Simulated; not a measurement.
# Sb: candidate structures, part 2 of 4

2 trial structures of Sb are relaxed, then compared.

DFT PBE, scalar-relativistic, plane waves, PAW. The steps go on from the part before.

## 4. Full relaxation (candidate A)

input.yaml

```yaml
crystal:
  lattice:
    - [3.7449267587, -2.2021849953, 0.0]
    - [3.7449267587, 2.2021849953, 0.0]
    - [-2.4522881992, 0.0, 3.8701719757]
  atoms:
    - { symbol: Sb, position: [0.2693818068, 0.2693818068, 0.3039281112] }
    - { symbol: Sb, position: [0.7306181932, 0.7306181932, 0.6960718888] }
basis:
  ecutwfc: 420
kpoints:
  mp_grid: { grid: [16, 16, 14] }
hamiltonian:
  xc: pbe
scf:
  occupations: { method: gaussian, width: 0.1 }
output:
  forces: true
  stress: true
  eigenvalues: true
relax:
  adjacent_minimum: "off"
  f_tol: 0.01
  max_steps: 80
  cell: { stress_tol: 0.05 }
```

The log of the run:

```text
Warning: RAYON_NUM_THREADS=1 ignored (pool sized by the plan → 1); use --threads N
Engine: dft, x86_64-unknown-linux-gnu
Pseudopotentials: kind: paw
Pseudopotential: Sb, paw, valence charge 15, recommended cutoff 420 eV (normal), Sb.paw
Functional definition: PBE
  parameter kappa = 0.804
  parameter beta = 0.06672455060314922
  exchange = pbe_x(kappa = kappa, mu = beta*pi^2/3)
  correlation = pbe_c(beta = beta)
Crystal: 2 atoms, lattice volume = 63.835 Å³
Basis set: ecut = 420 eV, 1257 PW (Γ), exchange–correlation on 60×60×64 points (8 copies of the dense FFT grid, shifted against one another)
Bands: 19, of which v1, the nominal top of the filled ones, is band 15 counted from 1 (14 counted from 0)
Symmetry: 4 space group operations
Space group: C2/m (ITA 12), of the structure as read, at distance tolerance 4.0e-5 Å
k-points: 962 of 3584
Non-local potential: Sb, projectors of the file, l = 0: 2, l = 1: 2, l = 2: 2, l = 3: 2
PAW form: soft (Blöchl's): semilocal exchange-correlation on the pseudo side does not see the compensation charge
PAW one-centre angular grid: Sb, 590 points (default); XC on 64 Gauss nodes
Initial density: superposition of atomic densities (neutral atoms: chi_scale 0, normalization atom), corrected by the library's trained network
Initial wavefunctions: pseudopotential atomic-orbital guess
Functional: x = pbe(κ = 0.804, μ = 0.2195149727645171), c = pbe(β = 0.06672455060314922)
SCF iter   1: F=—  HF=-12968.975402 eV  |F-HF|=—  |Δ(HF+E_count)|=         —  Δρ=1.74e-3  dr2=2.14e-3  ethr=1.77e-3  ⟨swp⟩=6.0  Hψ=92741  notcnv=0
preconditioner: auto → Kerker (q_TF=auto, 2.406 Å⁻¹)  [metal: Δε(μ)=0.029 eV  Ē_g=8.424 eV  σ=0.100 eV  W_gap=0.16  n_scr=14 (ndim 8)  ℏωp=14.7 eV  f_vac=0.004  D(μ)=0.13/eV (n_scr^D=0)]
SCF iter   2: F=—  HF=-12968.973804 eV  |F-HF|=—  |Δ(HF+E_count)|=   1.60e-3  Δρ=9.68e-4  dr2=5.32e-4  ethr=7.13e-6  ⟨swp⟩=2.7  Hψ=41276  notcnv=0
SCF iter   3: F=—  HF=-12968.973916 eV  |F-HF|=—  |Δ(HF+E_count)|=   1.12e-4  Δρ=3.29e-4  dr2=6.60e-5  ethr=1.77e-6  ⟨swp⟩=3.0  Hψ=32746  notcnv=0
SCF iter   4: F=—  HF=-12968.973924 eV  |F-HF|=—  |Δ(HF+E_count)|=   8.32e-6  Δρ=1.18e-4  dr2=1.12e-5  ethr=2.20e-7  ⟨swp⟩=2.9  Hψ=32058  notcnv=0
SCF iter   5: F=—  HF=-12968.973928 eV  |F-HF|=—  |Δ(HF+E_count)|=   3.61e-6  Δρ=3.25e-5  dr2=1.37e-6  ethr=3.75e-8  ⟨swp⟩=3.0  Hψ=32806  notcnv=0
SCF iter   6: F=—  HF=-12968.973929 eV  |F-HF|=—  |Δ(HF+E_count)|=   9.27e-7  Δρ=1.35e-5  dr2=1.18e-7  ethr=4.56e-9  ⟨swp⟩=2.0  Hψ=23101  notcnv=0
SCF iter   7: F=-12968.973929 eV  HF=-12968.973929 eV  |F-HF|=2.31e-9  |Δ(HF+E_count)|=   4.26e-8  Δρ=2.93e-6  dr2=7.42e-9  ethr=3.33e-10  ⟨swp⟩=5.4  Hψ=68122  notcnv=0
SCF 1 converged in 7 iterations: F = -12968.973929 eV  dr2 = 7.42e-9
relax step   1: F+E_penalty+E_count = -12968.97392892 eV  Δ(F+E_penalty+E_count) = +0.000e0 eV  max|allowed force component| = 6.014e-2 eV/Å  Δτ_max = 0.0000 Å  P = +0.215 GPa  Ω = 63.835 Å³  (7 SCF iters, dr2 threshold 1.00e-7 eV, accepted)
Crystal: 2 atoms, lattice volume = 64.113 Å³
Basis set: ecut = 420 eV, 1279 PW (Γ), exchange–correlation on 60×60×64 points (8 copies of the dense FFT grid, shifted against one another)
Initial density: handed on by an earlier stage of this run
Initial wavefunctions: those handed on with the density
iter 1 solved again at ethr=7.40e-7 eV; its pass at ethr=3.10e-3 eV (dr2=2.22e-4 eV) is discarded
SCF iter   1: F=—  HF=-12968.975498 eV  |F-HF|=—  |Δ(HF+E_count)|=         —  Δρ=5.65e-4  dr2=1.85e-4  ethr=7.40e-7  ⟨swp⟩=3.0  Hψ=114471  notcnv=0
preconditioner: auto → Kerker (q_TF=auto, 2.404 Å⁻¹)  [metal: Δε(μ)=0.017 eV  Ē_g=8.391 eV  σ=0.100 eV  W_gap=0.09  n_scr=14 (ndim 8)  ℏωp=14.7 eV  f_vac=0.006  D(μ)=0.11/eV (n_scr^D=0)]
SCF iter   2: F=—  HF=-12968.975483 eV  |F-HF|=—  |Δ(HF+E_count)|=   1.54e-5  Δρ=3.58e-4  dr2=8.24e-5  ethr=6.18e-7  ⟨swp⟩=1.0  Hψ=18278  notcnv=0
SCF iter   3: F=—  HF=-12968.975470 eV  |F-HF|=—  |Δ(HF+E_count)|=   1.25e-5  Δρ=5.05e-5  dr2=2.46e-6  ethr=2.75e-7  ⟨swp⟩=2.0  Hψ=22699  notcnv=0
SCF iter   4: F=—  HF=-12968.975471 eV  |F-HF|=—  |Δ(HF+E_count)|=   6.71e-7  Δρ=1.77e-5  dr2=2.69e-7  ethr=8.19e-9  ⟨swp⟩=3.0  Hψ=32876  notcnv=0
SCF iter   5: F=-12968.975471 eV  HF=-12968.975471 eV  |F-HF|=3.18e-8  |Δ(HF+E_count)|=   1.63e-7  Δρ=5.87e-6  dr2=3.41e-8  ethr=6.67e-10  ⟨swp⟩=5.7  Hψ=75560  notcnv=0
SCF 2 converged in 5 iterations: F = -12968.975471 eV  dr2 = 3.41e-8
relax step   2: F+E_penalty+E_count = -12968.97547131 eV  Δ(F+E_penalty+E_count) = -1.542e-3 eV  max|allowed force component| = 4.466e-2 eV/Å  Δτ_max = 0.0091 Å  P = -0.247 GPa  Ω = 64.113 Å³  energy of the carried Pulay correction = -5.345e-5 eV  (5 SCF iters, dr2 threshold 2.00e-7 eV, accepted)
Crystal: 2 atoms, lattice volume = 63.936 Å³
Basis set: ecut = 420 eV, 1281 PW (Γ), exchange–correlation on 60×60×64 points (8 copies of the dense FFT grid, shifted against one another)
iter 1 solved again at ethr=1.71e-7 eV; its pass at ethr=3.10e-3 eV (dr2=5.13e-5 eV) is discarded
SCF iter   1: F=—  HF=-12968.976108 eV  |F-HF|=—  |Δ(HF+E_count)|=         —  Δρ=1.99e-4  dr2=3.15e-5  ethr=1.71e-7  ⟨swp⟩=3.0  Hψ=112119  notcnv=0
preconditioner: auto → Kerker (q_TF=auto, 2.405 Å⁻¹)  [metal: Δε(μ)=0.026 eV  Ē_g=8.409 eV  σ=0.100 eV  W_gap=0.14  n_scr=14 (ndim 8)  ℏωp=14.7 eV  f_vac=0.005  D(μ)=0.11/eV (n_scr^D=0)]
SCF iter   2: F=—  HF=-12968.976104 eV  |F-HF|=—  |Δ(HF+E_count)|=   3.63e-6  Δρ=1.31e-4  dr2=1.57e-5  ethr=1.05e-7  ⟨swp⟩=1.0  Hψ=18278  notcnv=0
SCF iter   3: F=—  HF=-12968.976101 eV  |F-HF|=—  |Δ(HF+E_count)|=   2.91e-6  Δρ=2.17e-5  dr2=4.34e-7  ethr=5.22e-8  ⟨swp⟩=2.0  Hψ=21670  notcnv=0
SCF iter   4: F=-12968.976102 eV  HF=-12968.976102 eV  |F-HF|=1.75e-8  |Δ(HF+E_count)|=   1.46e-7  Δρ=6.67e-6  dr2=2.81e-8  ethr=6.67e-10  ⟨swp⟩=6.1  Hψ=78966  notcnv=0
SCF 3 converged in 4 iterations: F = -12968.976102 eV  dr2 = 2.81e-8
relax step   3: F+E_penalty+E_count = -12968.97610154 eV  Δ(F+E_penalty+E_count) = -6.302e-4 eV  max|allowed force component| = 1.104e-2 eV/Å  Δτ_max = 0.0031 Å  P = -0.066 GPa  Ω = 63.936 Å³  energy of the carried Pulay correction = -1.944e-5 eV  (4 SCF iters, dr2 threshold 2.00e-7 eV, accepted)
Crystal: 2 atoms, lattice volume = 63.738 Å³
Basis set: ecut = 420 eV, 1277 PW (Γ), exchange–correlation on 60×60×64 points (8 copies of the dense FFT grid, shifted against one another)
iter 1 solved again at ethr=1.00e-7 eV; its pass at ethr=3.10e-3 eV (dr2=3.01e-5 eV) is discarded
SCF iter   1: F=—  HF=-12968.976330 eV  |F-HF|=—  |Δ(HF+E_count)|=         —  Δρ=1.89e-4  dr2=2.30e-5  ethr=1.00e-7  ⟨swp⟩=3.0  Hψ=112101  notcnv=0
preconditioner: auto → Kerker (q_TF=auto, 2.406 Å⁻¹)  [metal: Δε(μ)=0.028 eV  Ē_g=8.421 eV  σ=0.100 eV  W_gap=0.16  n_scr=14 (ndim 8)  ℏωp=14.7 eV  f_vac=0.004  D(μ)=0.11/eV (n_scr^D=0)]
SCF iter   2: F=—  HF=-12968.976328 eV  |F-HF|=—  |Δ(HF+E_count)|=   1.93e-6  Δρ=1.23e-4  dr2=1.12e-5  ethr=7.67e-8  ⟨swp⟩=1.0  Hψ=18278  notcnv=0
SCF iter   3: F=—  HF=-12968.976327 eV  |F-HF|=—  |Δ(HF+E_count)|=   1.21e-6  Δρ=1.93e-5  dr2=3.24e-7  ethr=3.72e-8  ⟨swp⟩=2.0  Hψ=21691  notcnv=0
SCF iter   4: F=-12968.976327 eV  HF=-12968.976327 eV  |F-HF|=1.50e-8  |Δ(HF+E_count)|=   4.65e-8  Δρ=7.40e-6  dr2=4.01e-8  ethr=2.44e-10  ⟨swp⟩=6.0  Hψ=77320  notcnv=0
SCF 4 converged in 4 iterations: F = -12968.976327 eV  dr2 = 4.01e-8
relax step   4: F+E_penalty+E_count = -12968.97632694 eV  Δ(F+E_penalty+E_count) = -2.254e-4 eV  max|allowed force component| = 1.247e-2 eV/Å  Δτ_max = 0.0037 Å  P = +0.033 GPa  Ω = 63.738 Å³  energy of the carried Pulay correction = +1.865e-5 eV  (4 SCF iters, dr2 threshold 7.31e-8 eV, accepted)
Crystal: 2 atoms, lattice volume = 63.714 Å³
Basis set: ecut = 420 eV, 1273 PW (Γ), exchange–correlation on 60×60×64 points (8 copies of the dense FFT grid, shifted against one another)
iter 1 solved again at ethr=2.78e-8 eV; its pass at ethr=3.10e-3 eV (dr2=8.35e-6 eV) is discarded
SCF iter   1: F=—  HF=-12968.976382 eV  |F-HF|=—  |Δ(HF+E_count)|=         —  Δρ=1.36e-4  dr2=9.40e-6  ethr=2.78e-8  ⟨swp⟩=3.0  Hψ=110816  notcnv=0
preconditioner: auto → Kerker (q_TF=auto, 2.406 Å⁻¹)  [metal: Δε(μ)=0.031 eV  Ē_g=8.421 eV  σ=0.100 eV  W_gap=0.17  n_scr=14 (ndim 8)  ℏωp=14.7 eV  f_vac=0.005  D(μ)=0.11/eV (n_scr^D=0)]
SCF iter   2: F=—  HF=-12968.976381 eV  |F-HF|=—  |Δ(HF+E_count)|=   8.62e-7  Δρ=8.73e-5  dr2=4.51e-6  ethr=2.78e-8  ⟨swp⟩=1.0  Hψ=18278  notcnv=0
SCF iter   3: F=—  HF=-12968.976381 eV  |F-HF|=—  |Δ(HF+E_count)|=   2.01e-7  Δρ=1.26e-5  dr2=1.29e-7  ethr=1.50e-8  ⟨swp⟩=1.9  Hψ=21681  notcnv=0
SCF iter   4: F=—  HF=-12968.976381 eV  |F-HF|=—  |Δ(HF+E_count)|=   6.42e-9  Δρ=4.06e-6  dr2=1.09e-8  ethr=4.31e-10  ⟨swp⟩=2.0  Hψ=23088  notcnv=0
SCF iter   5: F=-12968.976381 eV  HF=-12968.976381 eV  |F-HF|=6.15e-10  |Δ(HF+E_count)|=   2.80e-9  Δρ=1.29e-6  dr2=1.08e-9  ethr=3.24e-11  ⟨swp⟩=5.5  Hψ=73313  notcnv=0
SCF 5 converged in 5 iterations: F = -12968.976381 eV  dr2 = 1.08e-9
relax step   5: F+E_penalty+E_count = -12968.97638074 eV  Δ(F+E_penalty+E_count) = -5.380e-5 eV  max|allowed force component| = 4.085e-3 eV/Å  Δτ_max = 0.0030 Å  P = +0.016 GPa  Ω = 63.714 Å³  energy of the carried Pulay correction = +2.318e-5 eV  (5 SCF iters, dr2 threshold 9.72e-9 eV, accepted)
Initial wavefunctions: pseudopotential atomic-orbital guess (no wavefunctions were taken with the density)
iter 1 solved again at ethr=2.06e-7 eV; its pass at ethr=3.10e-3 eV (dr2=6.19e-5 eV) is discarded
SCF iter   1: F=—  HF=-12968.976356 eV  |F-HF|=—  |Δ(HF+E_count)|=         —  Δρ=1.32e-5  dr2=1.37e-8  ethr=2.06e-7  ⟨swp⟩=3.0  Hψ=138075  notcnv=0
eigensolver tolerance schedule: the retry pair's looser diagonalisation over-reported the residual by 4507.96 of it (diagonalisation noise at 0.43 of the residual, at the tolerance the schedule requests for it); recorded, not acted on — ethr = c·dr2/N_el stays at c = 1.0e-1
SCF iter   2: F=—  HF=-12968.976355 eV  |F-HF|=—  |Δ(HF+E_count)|=   8.22e-7  Δρ=7.13e-6  dr2=4.36e-9  ethr=4.57e-11  ⟨swp⟩=2.9  Hψ=35770  notcnv=0
SCF iter   3: F=—  HF=-12968.976355 eV  |F-HF|=—  |Δ(HF+E_count)|=   2.17e-8  Δρ=7.71e-7  dr2=2.24e-10  ethr=1.45e-11  ⟨swp⟩=2.0  Hψ=30067  notcnv=0
SCF iter   4: F=—  HF=-12968.976355 eV  |F-HF|=—  |Δ(HF+E_count)|=  2.91e-11  Δρ=3.34e-7  dr2=6.43e-11  ethr=1.00e-12  ⟨swp⟩=3.0  Hψ=34119  notcnv=0
SCF iter   5: F=-12968.976355 eV  HF=-12968.976355 eV  |F-HF|=0.00e0  |Δ(HF+E_count)|=  2.18e-11  Δρ=1.27e-7  dr2=7.69e-12  ethr=1.00e-12  ⟨swp⟩=6.9  Hψ=98208  notcnv=0
SCF 6 converged in 5 iterations: F = -12968.976355 eV  dr2 = 7.69e-12
relax step   6: F+E_penalty+E_count = -12968.97635493 eV  Δ(F+E_penalty+E_count) = +2.581e-5 eV  max|allowed force component| = 4.079e-3 eV/Å  Δτ_max = 0.0000 Å  P = +0.016 GPa  Ω = 63.714 Å³  stress off target by 3.39e-2 GPa  SCF on the basis re-selected at this cell (its energy is not comparable with the rows above)  (5 SCF iters)
basis re-selected at this cell: Δ(F+E_penalty+E_count) = +2.581e-5 eV, ΔP = -0.000 GPa vs the last step (what re-selecting the basis moved, of the pressure what is left beyond the Pulay correction that the steps carried, after the strain that the cell walked since its last selection, with what the two solves' SCF thresholds leave and, on support functions, any second-order correction that the steps lacked; it is no measure of the basis error at this ecutwfc). This SCF's stress stands 3.39e-2 GPa from its target on what of the cell is left free (relax.cell.stress_tol is 5.00e-2 GPa) and its largest allowed force component is 4.08e-3 eV/Å (relax.f_tol is 1.00e-2 eV/Å): within both
SCF converged after 5 iterations
Free energy (F): -12968.976355 eV
Harris-Foulkes:  -12968.976355 eV  (|F-HF|=0.00e0)
Internal energy: -12968.975827 eV  (E = F + TS)
E sigma→0 (E₀):  -12968.976091 eV
Entropy (-TS):   -0.000528 eV (-0.264 meV/atom)
Fermi energy:    9.277460 eV
--- Per-component energies (eV) ---
  E_band       = -359.301799
  E_kinetic    = 412.737365
  E_local      = -3279.241954  (includes V_loc(G=0)·N_el)
  E_nonlocal   = 724.005625
  E_hartree    = 1481.553571
  E_xc         = -276.362321
  E_vxc        = -191.760781  (∫ρ·V_xc dr)
  E_paw        = -9150.283038  (= ΣΔE_a)
  E_vpaw       = -988.149064  (= ΣTr[D̂ρ^β])
  E_aug_tail   = -0.000003  (compensation charges beyond the density's cutoff)
  E_ewald      = -2881.385072
  E_smearing   = -0.000528  (= −TS)
  E_closure    = -0.000000  (closes the sum)
  Σ components = -12968.976355   (vs F -12968.976355, Δ=0.00e0)
--- Forces (eV/Å), atoms counted from 1 ---
  atom   1  Sb    -0.00378304     0.00000000    -0.00407921
  atom   2  Sb     0.00378304    -0.00000000     0.00407921
  max |Σ_I F_I| component: 0.00e0 eV/Å
--- Stress (GPa, compression-positive) ---
        0.018468       0.000000       0.011220
        0.000000       0.004126      -0.000000
        0.011220      -0.000000       0.025745
  P = ⅓ Tr σ = 0.0161 GPa (0.161 kbar)
--- Band table (eV; the first three rows and the last of 962) ---
  k-point 0: bands = ["-20.0727", "-20.0723", "-19.9988", "-19.9988", "-19.9743", "-19.9025", "-19.9024", "-19.8953", "-19.8307", "-19.8305", "-3.0396", "4.2151", "7.3409", "7.6049", "7.6057", "11.2782", "11.8804", "11.8873", "14.5274"]
  k-point 1: bands = ["-20.0712", "-20.0707", "-19.9981", "-19.9981", "-19.9737", "-19.9030", "-19.9028", "-19.8958", "-19.8324", "-19.8322", "-2.9968", "3.9739", "7.5089", "7.6154", "7.6164", "11.2449", "11.7262", "11.7327", "14.4512"]
  k-point 2: bands = ["-20.0666", "-20.0662", "-19.9964", "-19.9964", "-19.9719", "-19.9043", "-19.9042", "-19.8974", "-19.8373", "-19.8370", "-2.8701", "3.3934", "7.6485", "7.6501", "7.8672", "11.1480", "11.3386", "11.3446", "14.2219"]
  k-point 961: bands = ["-20.0323", "-19.9921", "-19.9790", "-19.9570", "-19.9504", "-19.9429", "-19.9306", "-19.9194", "-19.8950", "-19.8746", "-0.8254", "-0.0989", "7.4243", "7.5045", "9.0114", "9.0818", "9.5171", "9.9075", "16.7679"]
--- Relaxed structure (5 steps of the walk, 5 accepted, 1 SCFs on fresh bases) ---
  F+E_penalty+E_count = -12968.97635493 eV   max|allowed force component| = 4.079e-3 eV/Å   (the final SCF, on the basis selected at the relaxed cell)
  cell:  # Å, volume = 63.7143 Å³
    - [3.7881137053988723, -2.1877493506413175, -0.021302822895761464]
    - [3.7881137053988723, 2.1877493506413175, -0.021302822895761464]
    - [-2.5025835561081236, 3.156443842591786e-32, 3.858100357835824]
  atoms:
    - { symbol: Sb, position: [0.2673795178777499, 0.2673795178777499, 0.30176465225505816] }
    - { symbol: Sb, position: [0.7326204821222502, 0.7326204821222502, 0.6982353477449419] }
```

Run time: 4.9 min. Hardware: 1 thread of an x86-64 CPU, shared host; peak memory 1.2 GiB.

The steps of the relaxation:

| step | E - E(step 1) (eV/cell) | largest force component (eV/Å) | pressure (GPa) | volume (Å³) |
| --- | --- | --- | --- | --- |
| 1 | 0.0000 | 0.0601 | 0.21 | 63.83 |
| 2 | -0.0015 | 0.0447 | -0.25 | 64.11 |
| 3 | -0.0022 | 0.0110 | -0.07 | 63.94 |
| 4 | -0.0024 | 0.0125 | 0.03 | 63.74 |
| 5 | -0.0025 | 0.0041 | 0.02 | 63.71 |
| 6 | -0.0024 | 0.0041 | 0.02 | 63.71 |

Step 1 is the start. Step 6 repeats the geometry before it on a plane-wave basis chosen anew for that cell, so its energy need not be comparable with the rows above.

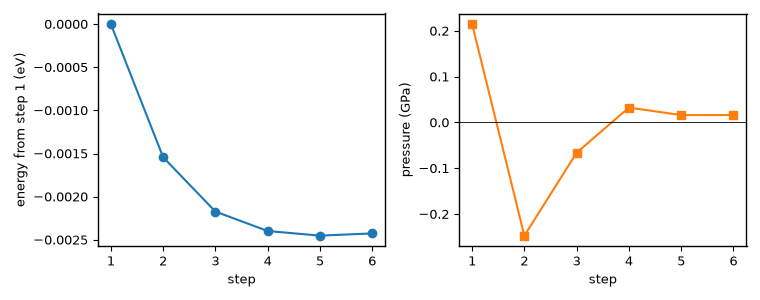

Energy and pressure along the relaxation.

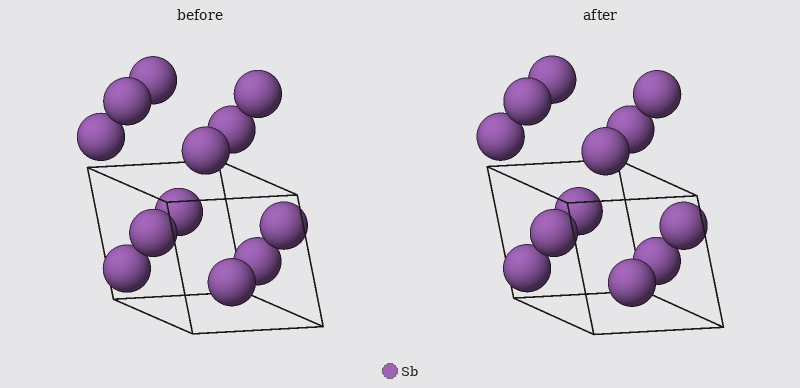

The structure before (left) and after (right) the relaxation, drawn at the same scale.

Lengths and angles in the start's conventional setting:

|  | before | after | change |
| --- | --- | --- | --- |
| a (Å) | 7.490 | 7.576 | +1.2 % |
| b (Å) | 4.404 | 4.375 | -0.7 % |
| c (Å) | 4.582 | 4.599 | +0.4 % |
| β (°) | 122.36 | 123.29 | +0.8 % |
| volume (Å³/atom) | 31.92 | 31.86 | -0.2 % |
| shortest distance (Å) | 2.919 | 2.948 | +1.0 % |
| space group (0.01 Å) | C2/m | R-3m | changed |

Forces and stress were held to the start's 4 operations: a distortion of lower symmetry was not tested.

## 5. Candidate B: random cell with space group Fm-3m (No. 225)

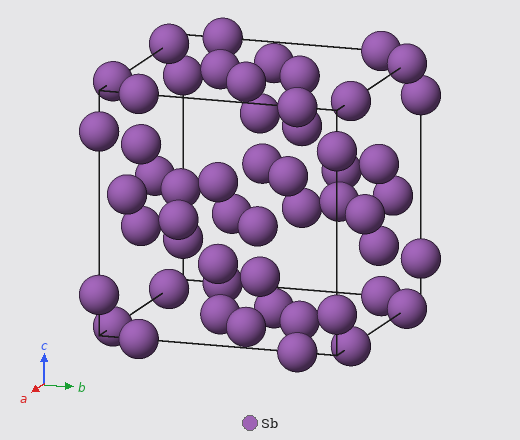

The start of candidate B, seen slightly off an axis (antimony purple); 1×1×1 cells, with atoms on the faces drawn twice.

```cif
data_structure
_symmetry_space_group_name_H-M 'Fm-3m'
_symmetry_Int_Tables_number 225
_cell_length_a 9.5899
_cell_length_b 9.5899
_cell_length_c 9.5899
_cell_angle_alpha 90.000
_cell_angle_beta 90.000
_cell_angle_gamma 90.000
_cell_volume 881.94
loop_
_atom_site_label
_atom_site_type_symbol
_atom_site_symmetry_multiplicity
_atom_site_Wyckoff_symbol
_atom_site_fract_x
_atom_site_fract_y
_atom_site_fract_z
_atom_site_occupancy
Sb1 Sb 24 e 0.50000 0.00000 0.66667 1
```

(Part 2 of 4 ends here.)
